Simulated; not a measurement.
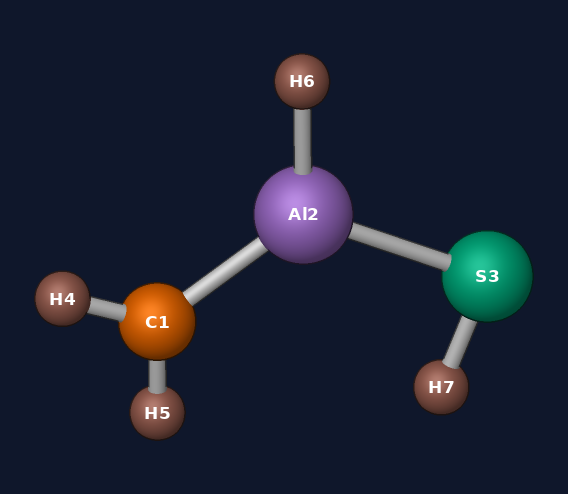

The questions are on Mulliken charges. State: neutral, doublet. The geometry was computed by an optimisation with PBE-D4/def2-SVP. No frequency run is at hand to confirm it as a minimum. Level of theory: UKS PBE-D4/def2-SVP.

List the Mulliken charges.

```json
{"atom": "C1", "value (e)": "−0.33"}
{"atom": "Al2", "value (e)": "0.48"}
{"atom": "S3", "value (e)": "−0.27"}
{"atom": "H4", "value (e)": "0.08"}
{"atom": "H5", "value (e)": "0.07"}
{"atom": "H6", "value (e)": "−0.12"}
{"atom": "H7", "value (e)": "0.09"}
```

Mulliken values depend strongly on the basis set and can even reverse the polarity of a bond.

The run behind this (7 atoms in its input) took 24 s of wall time on 2 threads of Intel Xeon Platinum 8488C. The host was shared with other jobs. The program was a development build.
